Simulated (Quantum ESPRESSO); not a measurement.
# puckered GeS, 1 layer, stepped through strain along the second axis, part 2 of 7

What law, if any, do the results for puckered GeS, 1 layer follow against strain along the second axis?

Quantum ESPRESSO 7.5; plane-wave DFT, PBE, GBRV ultrasoft pseudopotentials.

So far. Step 2 (Relaxing cell and ions of the reference):  The last row is no step: it is a fresh SCF in the final cell with a new plane-wave basis, -0 meV from the row before.

### 3. Relaxing the ions, -4 %

Input file m0.relax.in:

```
&control
  prefix = 'm0.relax'
  outdir = './out'
  pseudo_dir = './pseudo'
  nstep = 40
  forc_conv_thr = 0.0003
  calculation = 'relax'
  tstress = .true.
/
&system
  ibrav = 0
  nat = 4
  ntyp = 2
  ecutwfc = 50
  ecutrho = 250
  occupations = 'smearing'
  smearing = 'fd'
  degauss = 0.002
/
&electrons
  conv_thr = 1e-09
  mixing_beta = 0.4
  electron_maxstep = 120
  mixing_mode = 'plain'
/
&ions
/
ATOMIC_SPECIES
  Ge  72.6300  ge_pbe_v1.4.uspp.F.UPF
  S   32.0600  s_pbe_v1.4.uspp.F.UPF
CELL_PARAMETERS angstrom
  4.51461824500000 0.00000000000000 0.00000000000000
  0.00000000000000 3.49477729152000 0.00000000000000
  0.00000000000000 0.00000000000000 17.44000000000000
ATOMIC_POSITIONS crystal
  Ge  0.068135627500 0.000000000000 0.426337155400
  S   0.431864372500 0.500000000000 0.439249835700
  S   0.931864372500 0.000000000000 0.560750164300
  Ge  0.568135627500 0.500000000000 0.573662844600
K_POINTS automatic
  8 8 1 0 0 0
```

The run is started by

```console
OMP_NUM_THREADS=1 mpirun -n 4 pw.x -nk 4 -in m0.relax.in > m0.relax.out
```

The program printed:

```text
[banner, memory and clock lines left out]
Program PWSCF v.7.5 starts
[citation notice left out]

[...]
Message from routine setup:
[...]
bravais-lattice index     =            0
     lattice parameter (alat)  =       8.5314  a.u.
     unit-cell volume          =    1856.8791 (a.u.)^3
     number of atoms/cell      =            4
     number of atomic types    =            2
     number of electrons       =        40.00
     number of Kohn-Sham states=           24
     kinetic-energy cutoff     =      50.0000  Ry
     charge density cutoff     =     250.0000  Ry
     scf convergence threshold =      1.0E-09
     mixing beta               =       0.4000
     number of iterations used =            8  plain     mixing
     energy convergence thresh.=      1.0E-04
     force convergence thresh. =      3.0E-04
     Exchange-correlation=  SLA  PW   PBX  PBC
                           (   1   4   3   4   0   0   0)
     nstep                     =           40

[...]
PseudoPot. # 1 for Ge read from file:
     ./pseudo/ge_pbe_v1.4.uspp.F.UPF
     Pseudo is Ultrasoft + core correction, Zval = 14.0
     Generated by new atomic code, or converted to UPF format
     Using radial grid of  873 points,  6 beta functions with:
                l(1) =   0
                l(2) =   0
                l(3) =   1
                l(4) =   1
                l(5) =   2
                l(6) =   2
     Q(r) pseudized with  8 coefficients,  rinner =    1.400   1.400   1.400
                                                       1.400   1.400

     PseudoPot. # 2 for S  read from file:
     ./pseudo/s_pbe_v1.4.uspp.F.UPF
     Pseudo is Ultrasoft + core correction, Zval =  6.0
     Generated by new atomic code, or converted to UPF format
     Using radial grid of  907 points,  6 beta functions with:
                l(1) =   0
                l(2) =   0
                l(3) =   1
                l(4) =   1
                l(5) =   2
                l(6) =   2
     Q(r) pseudized with  8 coefficients,  rinner =    1.300   1.300   1.300
                                                       1.300   1.300

     atomic species   valence    mass     pseudopotential
     Ge               14.00    72.63000     Ge( 1.00)
     S                 6.00    32.06000     S ( 1.00)

      4 Sym. Ops. (no inversion) found ( 2 have fractional translation)

[...]
number of k points=    25  Fermi-Dirac smearing, width (Ry)=  0.0020
[...]
Dense  grid:   124103 G-vectors     FFT dimensions: (  48,  36, 180)

     Smooth grid:    88699 G-vectors     FFT dimensions: (  40,  30, 150)

     Initial potential from superposition of free atoms

     starting charge      39.9982, renormalised to      40.0000

     negative rho (up, down):  1.672E-04 0.000E+00
     Starting wfcs are   26 randomized atomic wfcs

     per-process dynamical memory:   111.3 Mb

     Self-consistent Calculation

     iteration #  1     ecut=    50.00 Ry     beta= 0.40
     Davidson diagonalization with overlap
     ethr =  1.00E-02,  avg # of iterations =  2.8

     Threshold (ethr) on eigenvalues was too large:
     Diagonalizing with lowered threshold

     Davidson diagonalization with overlap
     ethr =  3.38E-04,  avg # of iterations =  2.1

     negative rho (up, down):  2.175E-04 0.000E+00

     total energy              =    -475.53895990 Ry
     estimated scf accuracy    <       0.13347747 Ry

     iteration #  2     ecut=    50.00 Ry     beta= 0.40
[...]
negative rho (up, down):  2.586E-04 0.000E+00

[...]
total energy              =    -475.56246503 Ry
     estimated scf accuracy    <       0.01463230 Ry

     iteration #  3     ecut=    50.00 Ry     beta= 0.40
[...]
negative rho (up, down):  3.088E-04 0.000E+00

[...]
total energy              =    -475.56291193 Ry
     estimated scf accuracy    <       0.00402100 Ry

     iteration #  4     ecut=    50.00 Ry     beta= 0.40
[...]
negative rho (up, down):  3.285E-04 0.000E+00

[...]
total energy              =    -475.56318252 Ry
     estimated scf accuracy    <       0.00019952 Ry

     iteration #  5     ecut=    50.00 Ry     beta= 0.40
[...]
negative rho (up, down):  3.356E-04 0.000E+00

[...]
total energy              =    -475.56321467 Ry
     estimated scf accuracy    <       0.00003223 Ry

     iteration #  6     ecut=    50.00 Ry     beta= 0.40
[...]
negative rho (up, down):  3.405E-04 0.000E+00

[...]
total energy              =    -475.56322316 Ry
     estimated scf accuracy    <       0.00000360 Ry

[...]
iteration #  9     ecut=    50.00 Ry     beta= 0.40
[...]
negative rho (up, down):  3.459E-04 0.000E+00

[...]
total energy              =    -475.56322396 Ry
     estimated scf accuracy    <       0.00000002 Ry

     iteration # 10     ecut=    50.00 Ry     beta= 0.40
[...]
negative rho (up, down):  3.466E-04 0.000E+00

[...]
total energy              =    -475.56322396 Ry
     estimated scf accuracy    <          4.3E-09 Ry

     iteration # 11     ecut=    50.00 Ry     beta= 0.40
[...]
negative rho (up, down):  3.470E-04 0.000E+00

[...]
total energy              =    -475.56322397 Ry
     estimated scf accuracy    <          1.6E-09 Ry

     iteration # 12     ecut=    50.00 Ry     beta= 0.40
[...]
negative rho (up, down):  3.476E-04 0.000E+00

[...]
End of self-consistent calculation

          k = 0.0000 0.0000 0.0000 ( 11115 PWs)   bands (ev):

   -25.4797 -25.4711 -25.4638 -25.4610 -25.4303 -25.4216 -25.4183 -25.4145
   -25.4042 -25.3976 -15.6421 -13.9266  -9.0428  -6.2386  -5.8209  -5.0490
    -3.9543  -3.0445  -2.6922  -1.4283   0.2824   1.8189   2.4893   3.4327

          k = 0.0000 0.1615 0.0000 ( 11093 PWs)   bands (ev):

   -25.4772 -25.4686 -25.4653 -25.4623 -25.4296 -25.4217 -25.4193 -25.4160
   -25.4032 -25.3971 -15.5031 -13.8377  -9.1144  -6.4716  -5.7017  -4.9666
    -4.3755  -3.2911  -2.7059  -1.4831   0.4280   2.0796   2.5730   3.0108

[...]
the Fermi energy is    -0.4376 ev

!    total energy              =    -475.56322397 Ry
     estimated scf accuracy    <          1.2E-10 Ry
     smearing contrib. (-TS)   =      -0.00000000 Ry
     internal energy E=F+TS    =    -475.56322397 Ry

     The total energy is F=E-TS. E is the sum of the following terms:
     one-electron contribution =   -1359.03596749 Ry
     hartree contribution      =     698.90120197 Ry
     xc contribution           =    -133.34806727 Ry
     ewald contribution        =     317.91960882 Ry

     convergence has been achieved in  12 iterations

     negative rho (up, down):  3.476E-04 0.000E+00

     Forces acting on atoms (cartesian axes, Ry/au):

     atom    1 type  1   force =    -0.00505856    0.00000000   -0.00517271
     atom    2 type  2   force =     0.00505856    0.00000000   -0.00188892
     atom    3 type  2   force =     0.00505856    0.00000000    0.00188892
     atom    4 type  1   force =    -0.00505856    0.00000000    0.00517271

     Total force =     0.012767     Total SCF correction =     0.000040

     Computing stress (Cartesian axis) and pressure

     negative rho (up, down):  3.476E-04 0.000E+00
          total   stress  (Ry/bohr**3)                   (kbar)     P=        7.70
   0.00005286   0.00000000   0.00000000            7.78        0.00        0.00
   0.00000000   0.00008759   0.00000000            0.00       12.89        0.00
   0.00000000   0.00000000   0.00001658            0.00        0.00        2.44

     BFGS Geometry Optimization
     Energy error            =      1.6E-04 Ry
     Gradient error          =      5.2E-03 Ry/Bohr

     number of scf cycles    =   1
     number of bfgs steps    =   0

     energy             new  =    -475.5632239664 Ry

     new trust radius        =       0.0072350464 bohr
     new conv_thr            =       0.0000000010 Ry

ATOMIC_POSITIONS (crystal)
Ge               0.0675426930        0.0000000000        0.4261802013
S                0.4324573070        0.5000000000        0.4391925206
S                0.9324573070        0.0000000000        0.5608074794
Ge               0.5675426930        0.5000000000        0.5738197987

[...]
NEW-OLD atomic charge density approx. for the potential

     negative rho (up, down):  3.454E-04 0.000E+00

     per-process dynamical memory:   117.7 Mb

[...]
!    total energy              =    -475.56336591 Ry
[...]
Total force =     0.009428     Total SCF correction =     0.000073
[...]
number of bfgs steps    =   1
[...]
energy             new  =    -475.5633659061 Ry
[...]
new trust radius        =       0.0079585511 bohr
[...]
!    total energy              =    -475.56347336 Ry
[...]
Total force =     0.005947     Total SCF correction =     0.000006
[...]
number of bfgs steps    =   2
[...]
energy             new  =    -475.5634733554 Ry
[...]
new trust radius        =       0.0119378266 bohr
[...]
!    total energy              =    -475.56354323 Ry
[...]
Total force =     0.001101     Total SCF correction =     0.000002
[...]
number of bfgs steps    =   3
[...]
energy             new  =    -475.5635432282 Ry
[...]
new trust radius        =       0.0021680535 bohr
[...]
!    total energy              =    -475.56354524 Ry
[...]
Total force =     0.000699     Total SCF correction =     0.000008
[...]
number of bfgs steps    =   4
[...]
energy             new  =    -475.5635452420 Ry
[...]
new trust radius        =       0.0008233949 bohr
[...]
Self-consistent Calculation

     iteration #  1     ecut=    50.00 Ry     beta= 0.40
     Davidson diagonalization with overlap
     ethr =  1.00E-06,  avg # of iterations =  2.0

     Threshold (ethr) on eigenvalues was too large:
     Diagonalizing with lowered threshold

     Davidson diagonalization with overlap
     ethr =  1.98E-10,  avg # of iterations =  5.0

     negative rho (up, down):  3.452E-04 0.000E+00

     total energy              =    -475.56354580 Ry
     estimated scf accuracy    <       0.00000004 Ry

[...]
iteration #  6     ecut=    50.00 Ry     beta= 0.40
[...]
negative rho (up, down):  3.454E-04 0.000E+00

[...]
End of self-consistent calculation

          k = 0.0000 0.0000 0.0000 ( 11115 PWs)   bands (ev):

   -25.4766 -25.4689 -25.4609 -25.4585 -25.4286 -25.4203 -25.4173 -25.4138
   -25.4035 -25.3972 -15.5420 -13.8464  -8.9895  -6.2455  -5.7675  -5.0266
    -3.8404  -3.0649  -2.5911  -1.4339   0.2598   1.9412   2.5665   2.9187

          k = 0.0000 0.1615 0.0000 ( 11093 PWs)   bands (ev):

   -25.4741 -25.4663 -25.4624 -25.4597 -25.4279 -25.4204 -25.4184 -25.4153
   -25.4025 -25.3967 -15.4037 -13.7584  -9.0575  -6.4720  -5.6417  -4.9340
    -4.2696  -3.2326  -2.6853  -1.4882   0.4069   2.1008   2.6629   3.0015

[...]
the Fermi energy is    -0.5683 ev

!    total energy              =    -475.56354581 Ry
     estimated scf accuracy    <          6.5E-13 Ry
     smearing contrib. (-TS)   =      -0.00000000 Ry
     internal energy E=F+TS    =    -475.56354581 Ry

     The total energy is F=E-TS. E is the sum of the following terms:
     one-electron contribution =   -1353.76368440 Ry
     hartree contribution      =     696.29198578 Ry
     xc contribution           =    -133.32675391 Ry
     ewald contribution        =     315.23490672 Ry

     convergence has been achieved in   6 iterations

     negative rho (up, down):  3.454E-04 0.000E+00

     Forces acting on atoms (cartesian axes, Ry/au):

     atom    1 type  1   force =     0.00023922    0.00000000   -0.00024418
     atom    2 type  2   force =    -0.00023922    0.00000000    0.00000107
     atom    3 type  2   force =    -0.00023922    0.00000000   -0.00000107
     atom    4 type  1   force =     0.00023922   -0.00000000    0.00024418

     Total force =     0.000590     Total SCF correction =     0.000001

     Computing stress (Cartesian axis) and pressure

     negative rho (up, down):  3.454E-04 0.000E+00
          total   stress  (Ry/bohr**3)                   (kbar)     P=        5.41
   0.00003169   0.00000000   0.00000000            4.66        0.00        0.00
   0.00000000   0.00007903   0.00000000            0.00       11.63        0.00
   0.00000000   0.00000000  -0.00000049            0.00        0.00       -0.07

     Energy error            =      5.7E-07 Ry
     Gradient error          =      2.4E-04 Ry/Bohr

     bfgs converged in   6 scf cycles and   5 bfgs steps
     (criteria: energy <  1.0E-04 Ry, force <  3.0E-04 Ry/Bohr)

     End of BFGS Geometry Optimization

     Final energy             =    -475.5635458117 Ry

     File ./out/m0.relax.bfgs deleted, as requested
Begin final coordinates

ATOMIC_POSITIONS (crystal)
Ge               0.0658996385       -0.0000000000        0.4256420669
S                0.4341003615        0.5000000000        0.4389911887
S                0.9341003615        0.0000000000        0.5610088113
Ge               0.5658996385        0.5000000000        0.5743579331
End final coordinates

[...]
```

Elapsed: 3.6 min, on 4 MPI ranks of Arm Neoverse V1, shared host; peak memory 0.91 GiB; 14 min of CPU time.

The steps of the relaxation:

```csv
step,energy less that of the first step (eV),largest force (eV/Å)
1,0.0000,0.1860
2,-0.0019,0.1383
3,-0.0034,0.0888
4,-0.0043,0.0188
5,-0.0044,0.0111
6,-0.0044,0.0088
```

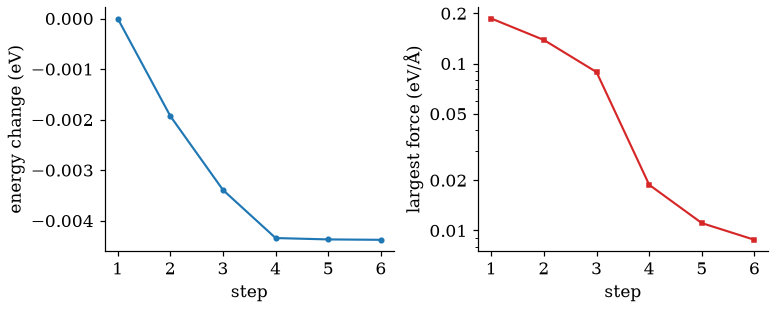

Energy and largest force along the relaxation.

The atoms that moved most (Å):

```csv
atom,dx,dy,dz,length
Ge1,-0.010,0.000,-0.012,0.016
Ge4,-0.010,0.000,0.012,0.016
S2,0.010,0.000,-0.005,0.011
S3,0.010,0.000,0.005,0.011
```

Final coordinates:

```xyz
4
Lattice="4.5146 0.0000 0.0000 0.0000 3.4948 0.0000 0.0000 0.0000 17.4400" Properties=species:S:1:pos:R:3
Ge    0.2975    0.0000    7.4232
S     1.9598    1.7474    7.6560
S     4.2171    0.0000    9.7840
Ge    2.5548    1.7474   10.0168
```

The relaxation lowers the energy by 1 meV an atom.

Numbers from this step:

```
free energy  : -6470.3717 eV
Fermi energy : -0.5683 eV
```

(Part 2 of 7 ends here.)

[Logs are printed without paths, hosts, clocks, repeated set-up lines and the standing remarks that a program may print on its own settings, such as how far it seeks lower states.]

[Hosts, paths, dates, database ids (printed as entryN), source tags and the programs' standing remarks are cut or masked in the printed files.]

[Maps of the electrostatic potential energy from the unnamed code leave out the sawtooth potential of an applied field or a dipole correction, so their vacuum need not be flat; planar profiles and work functions include it.]
